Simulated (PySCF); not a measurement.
# C₃H₃NO₂: saddle-point search

System: C₃H₃NO₂, SMILES N#CCOC=O.
Method: PBE0-D3(BJ)/def2-SVP saddle search from the GFN2-xTB point and Hessian, gas phase (PySCF 2.14.0).

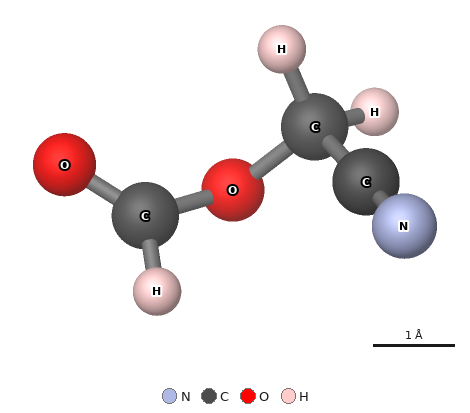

The starting structure (ball-and-stick view, seen at a tilt).

Input
```
{"job": {"xc": "PBE0", "basis": "def2-SVP", "kind": "refine"}, "charge": 0, "multiplicity": 1}
N     -1.673601     1.662683    -0.885990
C     -1.283514     0.671273    -0.475183
C     -0.754844    -0.576710     0.048591
O      0.604493    -0.787052    -0.306240
C      1.515172     0.108467     0.178751
O      2.127574    -0.054763     1.179491
H     -1.305628    -1.415878    -0.388955
H     -0.880675    -0.586451     1.142507
H      1.651023     0.978431    -0.492973
```

The first line tells a small driver script what to run in PySCF; the rest is the geometry in Å.

Run on 1 CPU thread, shared host.

Run as:
```bash
OMP_NUM_THREADS=1 python <driver script> task.json out
```

Output
```
step      E/eV     max force
  0     -8726.09175   1.9434
  1     -8726.11975   0.3313
  2     -8726.11814   0.1342
  3     -8726.12045   0.0876
  4     -8726.12045   0.1279
  5     -8726.12061   0.0112
```

Trajectory as extended XYZ (Å, eV, eV/Å), 6 frames, from step=0 to step=5
```
9
Properties=species:S:1:pos:R:3:forces:R:3 step=0 energy=-8726.09175
N    -1.6736    1.6627   -0.8860   -0.6760   1.6880  -0.6860
C    -1.2835    0.6713   -0.4752    0.4440  -1.2270   0.4520
C    -0.7548   -0.5767    0.0486    0.7600  -0.3860  -0.0510
O     0.6045   -0.7871   -0.3062   -0.3960   0.0510   0.1760
C     1.5152    0.1085    0.1788    0.0040   0.0240  -0.1260
O     2.1276   -0.0548    1.1795    0.0650  -0.1200   0.2130
H    -1.3056   -1.4159   -0.3890   -0.1510  -0.0920   0.0550
H    -0.8807   -0.5865    1.1425   -0.0460  -0.0830   0.0860
H     1.6510    0.9784   -0.4930   -0.0040   0.1440  -0.1170
9
Properties=species:S:1:pos:R:3:forces:R:3 step=1 energy=-8726.11975
N    -1.7605    1.6514   -0.9341   -0.0070   0.0090  -0.0080
C    -1.3209    0.6708   -0.5074    0.0130   0.0240   0.0050
C    -0.7358   -0.5611    0.0428   -0.0740  -0.0700   0.0060
O     0.6007   -0.7531   -0.3353    0.0690   0.0540   0.0340
C     1.5375    0.0976    0.1896    0.1130  -0.0680   0.1990
O     2.1549   -0.1489    1.1760   -0.1710   0.0700  -0.2750
H    -1.3076   -1.4204   -0.3418    0.0510   0.0430   0.0320
H    -0.8489   -0.5472    1.1427    0.0110  -0.0060  -0.0310
H     1.6806    1.0109   -0.4325   -0.0040  -0.0560   0.0380
9
Properties=species:S:1:pos:R:3:forces:R:3 step=2 energy=-8726.11814
N    -1.6900    1.6814   -0.8849   -0.0140   0.0030  -0.0110
C    -1.2861    0.6754   -0.4825    0.0010   0.0330  -0.0160
C    -0.7390   -0.5836    0.0439   -0.1050  -0.0500   0.0670
O     0.6042   -0.7874   -0.2955    0.0660   0.0230  -0.0280
C     1.5222    0.1110    0.1794    0.0130  -0.0200   0.0400
O     2.1267   -0.0536    1.1871   -0.0150   0.0000  -0.0410
H    -1.3124   -1.4206   -0.3822    0.0370   0.0170   0.0140
H    -0.8876   -0.5996    1.1402    0.0210   0.0080  -0.0400
H     1.6620    0.9770   -0.5055   -0.0040  -0.0130   0.0140
9
Properties=species:S:1:pos:R:3:forces:R:3 step=3 energy=-8726.12045
N    -1.7439    1.6601   -0.9223   -0.0040   0.0150  -0.0080
C    -1.3113    0.6740   -0.5010    0.0040  -0.0120   0.0020
C    -0.7380   -0.5667    0.0433    0.0300   0.0080  -0.0010
O     0.6023   -0.7623   -0.3226   -0.0230  -0.0140  -0.0090
C     1.5335    0.0996    0.1878   -0.0350   0.0330  -0.0530
O     2.1490   -0.1238    1.1760    0.0440  -0.0290   0.0700
H    -1.3055   -1.4200   -0.3525   -0.0130  -0.0150  -0.0040
H    -0.8592   -0.5610    1.1410   -0.0040  -0.0010   0.0120
H     1.6731    1.0001   -0.4497    0.0020   0.0140  -0.0100
9
Properties=species:S:1:pos:R:3:forces:R:3 step=4 energy=-8726.12045
N    -1.7582    1.6520   -0.9375    0.0070  -0.0140   0.0080
C    -1.3199    0.6720   -0.5073   -0.0090   0.0100   0.0000
C    -0.7363   -0.5615    0.0435   -0.0250  -0.0070  -0.0010
O     0.6003   -0.7518   -0.3366    0.0260   0.0190   0.0170
C     1.5357    0.0977    0.1898    0.0490  -0.0370   0.0730
O     2.1539   -0.1516    1.1726   -0.0640   0.0350  -0.1050
H    -1.3057   -1.4213   -0.3387    0.0140   0.0160   0.0050
H    -0.8466   -0.5479    1.1431    0.0030   0.0010  -0.0150
H     1.6768    1.0125   -0.4288   -0.0020  -0.0230   0.0180
9
Properties=species:S:1:pos:R:3:forces:R:3 step=5 energy=-8726.12061
N    -1.7523    1.6556   -0.9306    0.0000   0.0020  -0.0010
C    -1.3166    0.6728   -0.5045    0.0020  -0.0020   0.0010
C    -0.7371   -0.5637    0.0433    0.0010   0.0010   0.0000
O     0.6012   -0.7562   -0.3302   -0.0010  -0.0010  -0.0010
C     1.5349    0.0984    0.1890   -0.0050   0.0040  -0.0060
O     2.1517   -0.1392    1.1740    0.0060  -0.0050   0.0080
H    -1.3053   -1.4207   -0.3449   -0.0010  -0.0010   0.0000
H    -0.8523   -0.5535    1.1420    0.0000   0.0000   0.0010
H     1.6758    1.0065   -0.4380    0.0000   0.0020  -0.0020
```

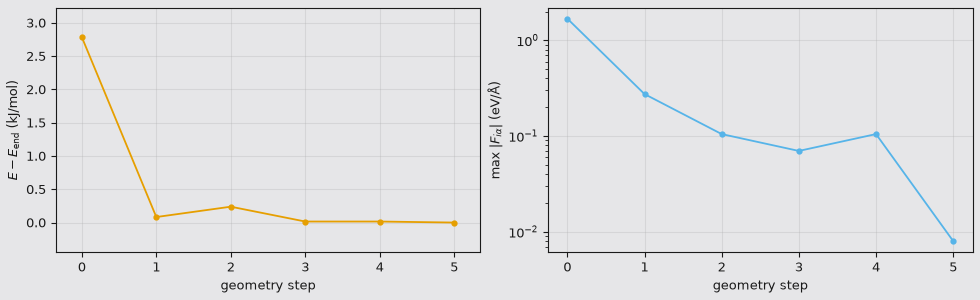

Progress of the saddle-point search, step by step (steps are counted from 0).

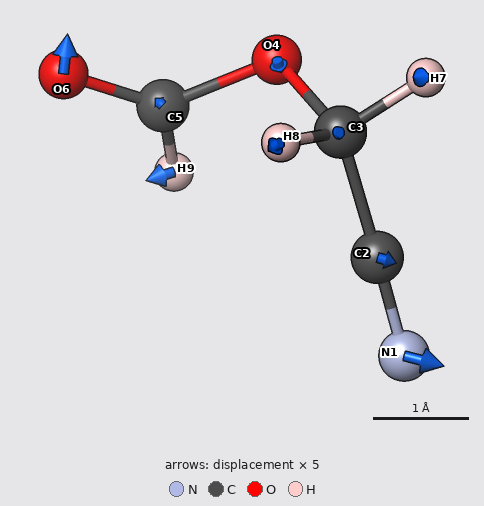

The starting structure with the displacements as blue arrows, magnified 5 times (ball-and-stick view, seen at a tilt). The two geometries are laid on each other by the best rigid fit. The largest move after the best rigid fit is that of N1, 0.091 Å. Largest moves by element: N 0.091 Å, O 0.088 Å, H 0.067 Å, C 0.044 Å. Among the contacts that change: C2–C3 1.453 → 1.471 Å, C3–O4 1.421 → 1.403 Å, N1–C2 1.142 → 1.156 Å, C5–H9 1.107 → 1.112 Å. After 5 geometry steps the energy has fallen by 2.78 kJ/mol. The largest force component goes from 1.7 to 0.008 eV/Å. (Atoms are counted from 1 in the order of the input.)

Key numbers

- outcome: converged
- total energy: −320.679020 hartree
- wall time: 19 s
- peak memory: 0.51 GiB

Hardware used: one thread of Intel Xeon 6975P-C. The machine was shared with other jobs.
